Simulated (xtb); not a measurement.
# TaCl4O− ([TaOCl4]-) at GFN1-xTB

What is the vertical ionisation energy of TaCl4O− ([TaOCl4]-) at GFN1-xTB? 

The calculation is run with xtb 6.7.1.

5 further runs of the same task are left out: 5 set aside as unsound or not needed.

## 1. The molecule

TaCl4O−: 6 atoms, total charge -1, spin state singlet. SMILES: `[O]=[Ta-]([Cl])([Cl])([Cl])[Cl]`. The shape comes from GFN2-xTB, which is rough for such elements, and wasn't checked as a minimum.

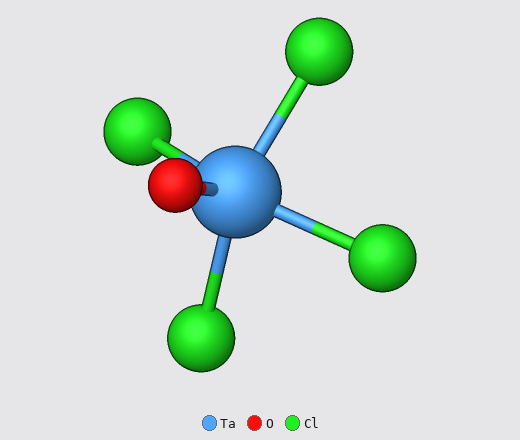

The structure, seen from a chosen angle (tantalum blue, oxygen red, chlorine green).

## 2. Energy and gradient at GFN1-xTB

Contents of .CHRG:

```
-1
```

Contents of .UHF:

```
0
```

Contents of coord:

```
$coord angs
    -0.0001500    -0.0006700     0.1868600  Ta
     0.0008700    -0.0054200     1.8926500  O
     2.2311000     0.0128800    -0.5235400  Cl
    -0.0125800     2.2335500    -0.5109800  Cl
    -2.2315300    -0.0086200    -0.5200900  Cl
     0.0122800    -2.2317200    -0.5249000  Cl
$end
```

Run with:

```console
$ xtb coord --grad --gfn1 > out.txt 2> xtb.err
```

Standard output:

```text
* xtb version 6.7.1
[...]
[WARNING] Please study the warnings concerning your input carefully
-1- prog_main_parseArguments: The use of '--gfn1' is discouraged, please use '--gfn 1' next time
########################################################################
[...]
          :  # basis functions                  54          :
[...]
          :  # electrons                        40          :
[...]
          :  Hamiltonian                  GFN1-xTB          :
[...]
          :  net charge                         -1          :
          :  unpaired electrons                  0          :
[...]
   *** convergence criteria satisfied after 10 iterations ***
[...]
         ::                     SUMMARY                     ::
         :::::::::::::::::::::::::::::::::::::::::::::::::::::
         :: total energy             -24.232906064224 Eh    ::
         :: gradient norm              0.015864965276 Eh/a0 ::
         :: HOMO-LUMO gap              3.537890788509 eV    ::
         ::.................................................::
         :: SCC energy               -24.279249076923 Eh    ::
         :: -> electrostatic           0.153032614948 Eh    ::
         :: repulsion energy           0.050366038729 Eh    ::
         :: dispersion energy         -0.004023026030 Eh    ::
         :: halogen bond corr.         0.000000000000 Eh    ::
         :: add. restraining           0.000000000000 Eh    ::
         :: total charge              -1.000000000000 e     ::
         :::::::::::::::::::::::::::::::::::::::::::::::::::::
[...]
        20        2.0000           -0.3305050              -8.9935 (HOMO)
        21                         -0.2004899              -5.4556 (LUMO)
[...]
     #   Z sym  total        # sym  WBO       # sym  WBO       # sym  WBO
 ---------------------------------------------------------------------------
     1  73 Ta   5.390 --     2 O    2.073     5 Cl   0.830     4 Cl   0.829
                             3 Cl   0.829     6 Cl   0.828
     2   8 O    2.218 --     1 Ta   2.073
     3  17 Cl   0.923 --     1 Ta   0.829
     4  17 Cl   0.924 --     1 Ta   0.829
     5  17 Cl   0.924 --     1 Ta   0.830
     6  17 Cl   0.923 --     1 Ta   0.828
 ---------------------------------------------------------------------------
[...]
          | TOTAL ENERGY              -24.232906064224 Eh   |
          | GRADIENT NORM               0.015864965276 Eh/α |
          | HOMO-LUMO GAP               3.537890788509 eV   |
           -------------------------------------------------
[...]
```

Standard error:

```text
normal termination of xtb
```

Run time: 0.033 s. Hardware: 1 thread of AMD EPYC 9R45 (Zen 5), shared host.

## 3. Doublet neutral TaCl4O

Contents of mol.xyz:

```xyz
6

Ta    -0.000150    -0.000670     0.186860
O      0.000870    -0.005420     1.892650
Cl     2.231100     0.012880    -0.523540
Cl    -0.012580     2.233550    -0.510980
Cl    -2.231530    -0.008620    -0.520090
Cl     0.012280    -2.231720    -0.524900
```

Run with:

```console
$ xtb --grad -u 1 --json --gfn 1 -- mol.xyz > mol.out
```

Standard output:

```text
* xtb version 6.7.1
[...]
          :  # basis functions                  54          :
[...]
          :  # electrons                        39          :
[...]
          :  Hamiltonian                  GFN1-xTB          :
[...]
          :  net charge                          0          :
          :  unpaired electrons                  1          :
[...]
   *** convergence criteria satisfied after 14 iterations ***
[...]
         ::                     SUMMARY                     ::
         :::::::::::::::::::::::::::::::::::::::::::::::::::::
         :: total energy             -23.827387412924 Eh    ::
         :: gradient norm              0.010656311356 Eh/a0 ::
         :: HOMO-LUMO gap              3.386859565026 eV    ::
         ::.................................................::
         :: SCC energy               -23.873730425623 Eh    ::
         :: -> electrostatic           0.097352650872 Eh    ::
         :: repulsion energy           0.050366038729 Eh    ::
         :: dispersion energy         -0.004023026030 Eh    ::
         :: halogen bond corr.         0.000000000000 Eh    ::
         :: add. restraining           0.000000000000 Eh    ::
         :: total charge               0.000000000000 e     ::
         :::::::::::::::::::::::::::::::::::::::::::::::::::::
[...]
        20        1.0915           -0.4832786             -13.1507 (HOMO)
        21                         -0.3588138              -9.7638 (LUMO)
[...]
     #   Z sym  total        # sym  WBO       # sym  WBO       # sym  WBO
 ---------------------------------------------------------------------------
     1  73 Ta   5.463 --     2 O    2.091     5 Cl   0.844     4 Cl   0.843
                             3 Cl   0.843     6 Cl   0.843
     2   8 O    2.240 --     1 Ta   2.091
     3  17 Cl   1.202 --     1 Ta   0.843     5 Cl   0.145
     4  17 Cl   1.203 --     1 Ta   0.843     6 Cl   0.146
     5  17 Cl   1.203 --     1 Ta   0.844     3 Cl   0.145
     6  17 Cl   1.202 --     1 Ta   0.843     4 Cl   0.146
 ---------------------------------------------------------------------------
[...]
          | TOTAL ENERGY              -23.827387412924 Eh   |
          | GRADIENT NORM               0.010656311356 Eh/α |
          | HOMO-LUMO GAP               3.386859565026 eV   |
           -------------------------------------------------
[...]
```

Standard error:

```text
normal termination of xtb
```

Run time: 0.033 s. Hardware: 1 thread of AMD EPYC 9R45 (Zen 5), shared host.

## 4. What came out

At GFN1-xTB:

```
                                           quantity          value
                      singlet TaCl4O−: total energy   -24.23291 Eh
                       singlet TaCl4O−: HOMO energy       -8.99 eV
                       singlet TaCl4O−: LUMO energy       -5.46 eV
                     singlet TaCl4O−: HOMO–LUMO gap        3.54 eV
                 singlet TaCl4O−: dispersion energy  -10.56 kJ/mol
          singlet TaCl4O−: largest force on an atom     0.646 eV/Å
               doublet neutral TaCl4O: total energy   -23.82739 Eh
              doublet neutral TaCl4O: dipole moment         3.52 D
doublet neutral TaCl4O: HOMO energy (partly filled)      -13.15 eV
                doublet neutral TaCl4O: LUMO energy       -9.76 eV
          doublet neutral TaCl4O: dispersion energy  -10.56 kJ/mol
   doublet neutral TaCl4O: largest force on an atom     0.261 eV/Å
vertical detachment energy (to the doublet neutral)      11.035 eV
```

The vertical ionisation energy comes to 11.03 eV (254 kcal/mol). The largest force (singlet TaCl4O−) is 0.65 eV/Å: the shape isn't a stationary point for this species at this level. xTB total energies overstate such differences by several eV unless an empirical shift is taken off; none is applied here.
